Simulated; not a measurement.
**Single-point calculation of GaAs**

The run: single-point calculation of GaAs (P6₃mc, 4 atoms in the cell). Method and program: DFT, r2SCAN, plane waves, PAW, no spin polarisation.

The structure was built on a prototype by a generator. Some settings of this run were made unusual or wrong on purpose. The geometry comes from this level: r2SCAN. Figures and captions count atoms from 1; the log counts them from 0 in places.

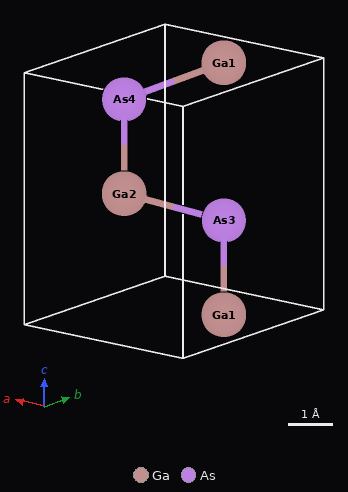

**Figure 1.** The input geometry (ball-and-stick view of the cell of the calculation, seen at an oblique angle; atoms are numbered from 1 in the order of the input).

The input:
```yaml
crystal:
  lattice:
    - [3.9943924372, 0.0, 0.0]
    - [-1.9971962186, 3.4592453233, 0.0]
    - [0.0, 0.0, 6.5845663397]
  atoms:
    - { symbol: Ga, position: [0.3333333333, 0.6666666667, 0.0005888395] }
    - { symbol: Ga, position: [0.6666666667, 0.3333333333, 0.5005888395] }
    - { symbol: As, position: [0.3333333333, 0.6666666667, 0.3744111605] }
    - { symbol: As, position: [0.6666666667, 0.3333333333, 0.8744111605] }
kpoints:
  mp_grid: { grid: [1, 1, 1] }
hamiltonian:
  xc: r2scan
scf:
  occupations: { method: fixed }
output:
  optics:
    e_range: [0.5, 15]
    de: 0.2
    sigma: 0.03
    scissors: 0.6
    scheme: fermi_dirac
  write_density: true
  write_potential: true
  elf: true
  volumetric_format: npy
```

Launch command:
```bash
dft run input.yaml --threads 4 --pin off --max-ram 3686MiB --backend cpu --events-out ev --progress --plain --runs-dir out
```

Output:
```
Engine: dft, x86_64-unknown-linux-gnu
Pseudopotentials: kind: paw
Pseudopotential: Ga, paw, valence charge 13, recommended cutoff 500 eV (meta_gga), Ga.paw
Pseudopotential: As, paw, valence charge 15, recommended cutoff 500 eV (meta_gga), As.paw
Functional definition: r2SCAN
  parameter k0 = 0.174
  parameter k1 = 0.065
  parameter a1 = 4.9479
  exchange = r2scan_x(k0 = k0, k1 = k1, a1 = a1)
  correlation = r2scan_c
Crystal: 4 atoms, lattice volume = 90.983 Å³
Basis set: ecut = 500 eV, 2311 PW (Γ), exchange–correlation on 120×120×200 points (64 copies of the dense FFT grid, shifted against one another)
Bands: 34, of which v1, the nominal top of the filled ones, is band 28 counted from 1 (27 counted from 0)
Symmetry: 12 space group operations
Space group: P63mc (ITA 186), of the structure as read, at distance tolerance 4.5e-5 Å
k-points: 1
Non-local potential: Ga, projectors of the file, l = 0: 2, l = 1: 2, l = 2: 3, l = 3: 1
Non-local potential: As, projectors of the file, l = 0: 2, l = 1: 2, l = 2: 3, l = 3: 1
PAW form: soft (Blöchl's): semilocal exchange-correlation on the pseudo side does not see the compensation charge
PAW frozen core: Ga, regenerated for the run's functional (the file was generated under x = pbe(κ = 0.804, μ = 0.2195149727645171), c = pbe(β = 0.06672455060314922))
PAW frozen core: As, regenerated for the run's functional (the file was generated under x = pbe(κ = 0.804, μ = 0.2195149727645171), c = pbe(β = 0.06672455060314922))
PAW one-centre angular grid: Ga, 590 points (default); XC on 160 Gauss nodes
PAW one-centre angular grid: As, 590 points (default); XC on 160 Gauss nodes
Initial density: superposition of atomic densities (neutral atoms: chi_scale 0, normalization atom), corrected by the library's trained network
Initial wavefunctions: pseudopotential atomic-orbital guess
Functional: x = r2scan, c = r2scan; τ floored in thin density (d = 2e-4 eV/Å³)
SCF iter   1: F=—  HF=-17291.772754 eV  |F-HF|=—  |Δ(HF+E_count)|=         —  Δρ=5.50e-2  dr2=3.26e0  dr2_τ=8.90e-2  ethr=1.77e-3  ⟨swp⟩=4.0  Hψ=114  notcnv=0  defer=2
preconditioner: auto → Resta (q_TF=auto, 2.516 Å⁻¹)  ε∞=3.9  [insulator: Δε(μ)=0.900 eV  Ē_g=13.764 eV  n_scr=22 (ndim 8)  ℏωp=23.4 eV  f_vac=0.085  ε∞_Penn≈3.9]
SCF iter   2: F=—  HF=-17291.551708 eV  |F-HF|=—  |Δ(HF+E_count)|=   2.21e-1  Δρ=2.90e-2  dr2=8.04e-1  dr2_τ=6.80e-3  ethr=1.77e-3  ⟨swp⟩=3.0  Hψ=72  notcnv=0  defer=4
SCF iter   3: F=—  HF=-17291.529232 eV  |F-HF|=—  |Δ(HF+E_count)|=   2.25e-2  Δρ=7.51e-3  dr2=6.65e-2  dr2_τ=1.03e-3  ethr=1.44e-3  ⟨swp⟩=3.0  Hψ=63  notcnv=0  defer=4
SCF iter   4: F=—  HF=-17291.512947 eV  |F-HF|=—  |Δ(HF+E_count)|=   1.63e-2  Δρ=2.95e-3  dr2=9.44e-3  dr2_τ=1.32e-4  ethr=1.19e-4  ⟨swp⟩=2.0  Hψ=63  notcnv=0  defer=4
SCF iter   5: F=—  HF=-17291.516495 eV  |F-HF|=—  |Δ(HF+E_count)|=   3.55e-3  Δρ=8.19e-4  dr2=5.52e-4  dr2_τ=1.11e-5  ethr=1.69e-5  ⟨swp⟩=2.0  Hψ=42  notcnv=0  defer=4
SCF iter   6: F=—  HF=-17291.516769 eV  |F-HF|=—  |Δ(HF+E_count)|=   2.75e-4  Δρ=2.90e-4  dr2=8.57e-5  dr2_τ=2.20e-6  ethr=9.85e-7  ⟨swp⟩=2.0  Hψ=53  notcnv=0  defer=4
SCF iter   7: F=—  HF=-17291.516747 eV  |F-HF|=—  |Δ(HF+E_count)|=   2.25e-5  Δρ=1.48e-4  dr2=1.51e-5  dr2_τ=2.24e-7  ethr=1.53e-7  ⟨swp⟩=2.0  Hψ=52  notcnv=0  defer=3
SCF iter   8: F=—  HF=-17291.516756 eV  |F-HF|=—  |Δ(HF+E_count)|=   9.23e-6  Δρ=3.31e-5  dr2=1.21e-6  dr2_τ=2.11e-8  ethr=2.69e-8  ⟨swp⟩=2.0  Hψ=51  notcnv=0  defer=1
SCF iter   9: F=—  HF=-17291.516758 eV  |F-HF|=—  |Δ(HF+E_count)|=   2.41e-6  Δρ=7.92e-6  dr2=8.58e-8  dr2_τ=1.24e-9  ethr=2.17e-9  ⟨swp⟩=3.0  Hψ=62  notcnv=0  defer=1
SCF iter  10: F=—  HF=-17291.516759 eV  |F-HF|=—  |Δ(HF+E_count)|=   5.27e-8  Δρ=1.39e-6  dr2=2.51e-9  dr2_τ=3.90e-11  ethr=1.53e-10  ⟨swp⟩=2.0  Hψ=51  notcnv=0  defer=1
SCF iter  11: F=—  HF=-17291.516759 eV  |F-HF|=—  |Δ(HF+E_count)|=   1.53e-9  Δρ=4.05e-7  dr2=1.90e-10  dr2_τ=2.85e-12  ethr=4.48e-12  ⟨swp⟩=2.0  Hψ=51  notcnv=0  defer=1
SCF iter  12: F=-17291.516759 eV  HF=-17291.516759 eV  |F-HF|=3.64e-12  |Δ(HF+E_count)|=  1.53e-10  Δρ=7.63e-8  dr2=3.28e-12  dr2_τ=7.45e-14  ethr=1.00e-12  ⟨swp⟩=7.0  Hψ=156  notcnv=0
SCF 1 converged in 12 iterations: F = -17291.516759 eV  dr2 = 3.28e-12
  greatest PAW one-centre occupation: 0.999 electrons in one spin orbital (limit 2), on the As atom at site 2 (counted from 0), in its partial waves of l = 2
```

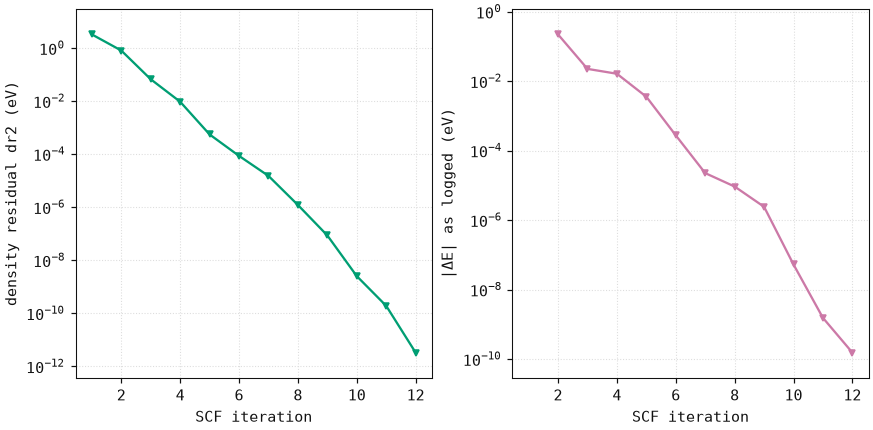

**Figure 2.** Convergence of the self-consistent field: density residual dr2 and size of the energy change against the SCF iteration. The residual falls at every step.

```
Optics k sum: 0 of 1 k-points
Optics k sum: 1 of 1 k-points
Optics k sum: 0 of 1 k-points
Optics k sum: 1 of 1 k-points
Optics k sum: 0 of 1 k-points
Optics k sum: 1 of 1 k-points
output.optics: the value at zero energy is not bounded in the bands left out along some axis (where bound_at_0 reads limited_by_mesh_spread, more bands or a denser mesh bound it). In full: what the bands over the 34 summed would add to eps1, eps2 and the energy-loss function is held between a lower and an upper bound (two linear solves a band). eps1, eps2 and their loss function (loss_summed_bands) are given on every row as the summed bands alone make them. Along an axis, on a row where the two bounds hold the loss function to about 1 % of the greater of itself and 0.5 % of |1/eps|, its cell (loss_completed) is given, with the completed eps1 and eps2 that it is formed of (a cell that is left empty reads nan in the table and null in the record). The two bounds hold it so along every axis on no row up to 5.400 eV; on the 25 rows there, the lowest at 0.600 eV, those cells are left empty along some axis. On the 48 rows over 5.400 eV nothing is bounded, since the transitions into the bands left out begin about there (or, of a sum inside the cells of its k-points, the levels that a coarse mesh gives there end: a denser output.optics.nscf_kmesh lifts that): those cells are left empty. Raising scf.n_extra_bands sums more bands, as far as basis.ecutwfc holds them, which as a rule lifts that energy. The run works to bound the value at zero energy: higher rows may be left empty with no warning. On files, output.optics.bands at auto or at an energy has it work for them. perfect_screening_sum, loss_f_sum_n_eff and, beside carriers, perfect_screening_limit are those of loss_summed_bands: over the bounded function the two sums would run over rows that are not all bounded, and lack what the bands left out lay past the top of the energy grid. Bounded is said of the bands left out alone, which are those that the basis at basis.ecutwfc holds: it says nothing of that cutoff, of the k-point mesh, of what the sum inside its cells errs by (eps2_relative_error), of the factors of all_electron_strengths, nor of how far the SCF is converged
SCF converged after 12 iterations
Free energy (F): -17291.516759 eV
Harris-Foulkes:  -17291.516759 eV  (|F-HF|=3.64e-12)
Internal energy: -17291.516759 eV  (E = F + TS)
E sigma→0 (E₀):  -17291.516759 eV
Fermi energy:    8.656840 eV
--- Per-component energies (eV) ---
  E_band       = -604.534257
  E_kinetic    = 463.405454
  E_local      = -7937.147995  (includes V_loc(G=0)·N_el)
  E_nonlocal   = -465.072617
  E_hartree    = 4032.110490
  E_xc         = -269.773539
  E_vxc        = -282.313409  (∫ρ·V_xc dr)
  E_paw        = -7732.948803  (= ΣΔE_a)
  E_vpaw       = -461.380276  (= ΣTr[D̂ρ^β])
  E_aug_tail   = -0.000084  (compensation charges beyond the density's cutoff)
  E_vtau       = 13.753743  (kinetic-family band-sum trace: ∫τ·v_τ [+ j·A + Jᵃ·Aᵃ] dr)
  E_ewald      = -5377.868709
  E_core_change = -4.220955  (= ΣΔE_core)
  E_smearing   = -0.000000  (= −TS)
  E_closure    = 0.000000  (closes the sum)
  Σ components = -17291.516759   (vs F -17291.516759, Δ=0.00e0)
--- Band table (eV) ---
  k-point 0: bands = ["-26.0269", "-26.0266", "-25.9679", "-25.9679", "-25.9665", "-25.9665", "-25.8309", "-25.8309", "-25.8309", "-25.8309", "-7.8962", "-7.8493", "-7.7874", "-7.7874", "-7.7631", "-7.7631", "-7.7164", "-7.7164", "-7.7151", "-7.7151", "-4.5510", "-2.6487", "1.5199", "7.2488", "7.2488", "8.5567", "8.6568", "8.6568", "9.4095", "9.5209", "11.9863", "11.9863", "12.4473", "14.1153"]
```

File v_z.tsv:
```
# z_ang	v_es[eV]	v_tot[eV]
# format = dft-planar-average/11
# xc	r2scan
# density_cutoff_ev	2000
# datasets	Ga=:simpson_from_first_knot:soft:shift=0	As=:simpson_from_first_knot:soft:shift=0
# lattice	3.994392437	0.000000000	0.000000000
# lattice	-1.997196219	3.459245323	0.000000000
# lattice	0.000000000	0.000000000	6.584566340
# sites	4
# site	31	0.000000000	2.306163549	0.003877253
# site	31	1.997196219	1.153081774	3.296160423
# site	33	0.000000000	2.306163549	2.465335125
# site	33	1.997196219	1.153081774	5.757618294
0.000000	2.372589e0	-8.798859e0
0.131691	3.262340e0	-7.310579e0
0.263383	4.072375e0	-5.768840e0
0.395074	4.859318e0	-4.122992e0
0.526765	5.785448e0	-2.198126e0
0.658457	6.891450e0	-3.885088e-1
0.790148	8.107114e0	1.065303e0
0.921839	9.212358e0	2.347146e0
1.053531	9.981755e0	3.133263e0
1.185222	1.039552e1	3.453822e0
1.316913	1.049870e1	3.412085e0
1.448605	1.021634e1	2.845432e0
1.580296	9.456018e0	1.691945e0
1.711987	8.418035e0	2.156877e-1
1.843679	7.504688e0	-1.172799e0
1.975370	6.958900e0	-2.230827e0
2.107061	6.735742e0	-2.993463e0
2.238753	6.599963e0	-3.631900e0
2.370444	6.218791e0	-4.498330e0
2.502135	5.370474e0	-5.812930e0
2.633827	4.184223e0	-7.401632e0
2.765518	2.957653e0	-8.898263e0
2.897209	1.985059e0	-9.958341e0
3.028901	1.513244e0	-1.034538e1
3.160592	1.678555e0	-9.927624e0
3.292283	2.372589e0	-8.798859e0
3.423974	3.262340e0	-7.310579e0
3.555666	4.072375e0	-5.768840e0
3.687357	4.859318e0	-4.122992e0
3.819048	5.785448e0	-2.198126e0
3.950740	6.891450e0	-3.885088e-1
4.082431	8.107114e0	1.065303e0
4.214122	9.212358e0	2.347146e0
4.345814	9.981755e0	3.133263e0
4.477505	1.039552e1	3.453822e0
4.609196	1.049870e1	3.412085e0
4.740888	1.021634e1	2.845432e0
4.872579	9.456018e0	1.691945e0
5.004270	8.418035e0	2.156877e-1
5.135962	7.504688e0	-1.172799e0
5.267653	6.958900e0	-2.230827e0
5.399344	6.735742e0	-2.993463e0
5.531036	6.599963e0	-3.631900e0
5.662727	6.218791e0	-4.498330e0
5.794418	5.370474e0	-5.812930e0
5.926110	4.184223e0	-7.401632e0
6.057801	2.957653e0	-8.898263e0
6.189492	1.985059e0	-9.958341e0
6.321184	1.513244e0	-1.034538e1
6.452875	1.678555e0	-9.927624e0
```

File optics_head.txt:
```
# E[eV]	eps2_xx	eps2_yy	eps2_zz	eps2_xy	eps2_xz	eps2_yz	eps1_xx	eps1_yy	eps1_zz	eps1_xy	eps1_xz	eps1_yz	loss_summed_bands_xx	loss_summed_bands_yy	loss_summed_bands_zz	eps1_completed_xx	eps1_completed_yy	eps1_completed_zz	eps2_completed_xx	eps2_completed_yy	eps2_completed_zz	loss_completed_xx	loss_co
# format = dft-optics/6
# eps_inf(xx yy zz) = 10.258231 10.258231 11.009912
# eps_inf_bands = summed_not_bounded
# eps_inf_summed_bands(xx yy zz) = 10.258231 10.258231 11.009912
# eps_inf_completed(xx yy zz) = withheld withheld withheld
# k_sum = mesh_cells
# eps2_relative_error = 0.0805
# eps_inf_relative_error = 0.5480
# f_sum_n_eff(xx yy zz) = 14.377186 14.377186 14.635941 of n_electrons = 56.000000
# f_sum_n_eff_momentum_only(xx yy zz) = 12.356263 12.356263 13.466062
# loss_f_sum_n_eff(xx yy zz) = 16.097630 16.097630 16.449448
# perfect_screening_sum(xx yy zz) = 0.902517 0.902517 0.909173
# perfect_screening_sum_on_rows(xx yy zz) = 0.880912 0.880912 0.908404
# the maxima of the summed bands' own loss function (the loss_summed_bands columns) are measured between the rows too: peak_sampling_summed_bands says what part of their heights the rows count for, and missed_extrema_summed_bands lists those of which they count for under four fifths, the half width
# peak_sampling_summed_bands_xx(least_part_sampled least_sampled_at_ev n_extrema n_missed) = 9.704188e-1 7.505701216989375 14 0
# peak_sampling_summed_bands_yy(least_part_sampled least_sampled_at_ev n_extrema n_missed) = 9.704188e-1 7.50570121698937 14 0
# peak_sampling_summed_bands_zz(least_part_sampled least_sampled_at_ev n_extrema n_missed) = 9.716515e-1 6.31033600592991 12 0
# peak_sampling_completed and missed_extrema_completed say the same of the loss function that is bounded in the bands left out (the loss_completed columns), of its maxima between two points that are bounded alone
# peak_sampling_completed_xx(least_part_sampled least_sampled_at_ev n_extrema n_missed) = none
# peak_sampling_completed_yy(least_part_sampled least_sampled_at_ev n_extrema n_missed) = none
# peak_sampling_completed_zz(least_part_sampled least_sampled_at_ev n_extrema n_missed) = none
# n_bands = 34
# the loss_summed_bands columns' heights are not shown to be converged in n_bands (the SCF's count)
# valid_up_to_ev = 5.474020
# loss_band_truncation_warned_of = loss_summed_bands_xx loss_summed_bands_yy loss_summed_bands_zz
# least_direct_gap_ev = 7.526397e-1 at k(fractional) = 0.000000 0.000000 0.000000, k_point = 0, channel = 0, bands = 27 28 (counted from 0)
# evaluated_top_ev = 46.000000
# all_electron_strengths = true
# band_completion = completed
# the eps1, eps2 and loss_summed_bands columns, and eps_inf_summed_bands or eps1_interband_at_0, are the summed bands' own on every row. eps_inf is eps_inf_completed where that is given along all three axes. loss_summed_bands is the loss function of that eps1 and eps2 (beside carriers the total's).
# response = whole
# tolerance = 0.01
# method = linear_solves
# boundable_up_to_ev = 5.564020
# The run works to bound the value at zero energy: higher rows may be left empty with no warning. On files, output.optics.bands at auto or at an energy has it work for them
# bound_at_0(xx yy zz) = limited_by_mesh_spread limited_by_mesh_spread limited_by_mesh_spread
# rows_by_bound_xx(bounded bounds_too_wide limited_by_band_error limited_by_mesh_spread above_boundable_range not_finite) = 0 0 6 19 48 0
# rows_by_bound_yy(bounded bounds_too_wide limited_by_band_error limited_by_mesh_spread above_boundable_range not_finite) = 0 0 6 19 48 0
# rows_by_bound_zz(bounded bounds_too_wide limited_by_band_error limited_by_mesh_spread above_boundable_range not_finite) = 0 0 3 22 48 0
# bounded_ranges_ev_xx = none
# bounded_ranges_ev_yy = none
# bounded_ranges_ev_zz = none
```

Outcome:

- outcome: converged
- space group (tolerance 0.01 Å): P6₃mc (186)
- electrons treated: 56
- free energy: −17291.5168 eV
- Fermi energy: 8.657 eV
- gap on the k-point mesh: 0.75 eV
- hardware: 4 threads of AMD EPYC (Zen 3), 192 GiB of memory available, shared host
- wall time: 7.5 s (CPU time 21 s)
- peak memory: 0.76 GiB

Some settings of this run were drawn to be unusual or wrong. It converged; results that depend on the unusual settings are not reference values.
